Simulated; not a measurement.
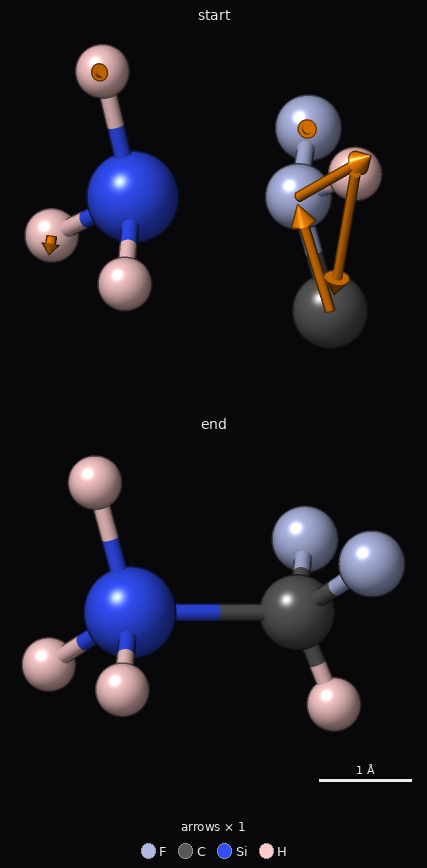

The structure of CH$_{4}$F$_{2}$Si before (top) and after (bottom) a relaxation, at one scale. The orange arrows give the displacements, at their true length.

The picture is a ball-and-stick view, seen at a tilt.



Level of theory: RKS PBE-D4/def2-SVP. Settings: force threshold 0.03 eV/Å; at most 250 steps.

Q: What changed between the two?

A: An H atom moves most after the best rigid fit: 1.64 Å. Largest moves by element: H 1.64 Å, F 1.31 Å, C 1.29 Å, Si 0.09 Å. Some distances before and after: F–H 0.910 → 2.019 Å, F–F 1.200 → 2.232 Å, F–Si 1.920 → 2.716 Å, C–Si 2.712 → 1.934 Å. New bonds form: C–F (2.07 → 1.38 Å), C–H (1.85 → 1.12 Å), C–Si (2.71 → 1.93 Å). Bonds break: F–F (1.20 → 2.23 Å), F–H (0.91 → 2.02 Å). The energy falls by 604.0 kcal/mol in 39 accepted moves (40 points after the start). The largest force component goes from 28 to 0.0033 eV/Å. The line search rejected the trial step at point 21 of the run, counted from 0.

The run behind this (8 atoms in its input) needed 47 s of wall time on 2 threads of Arm Neoverse V2. Command: `dft run in.yaml --threads 2 --pin off --events-out ev --progress --plain --max-ram 4352MiB`. The host was shared with other jobs. The program was a development build.
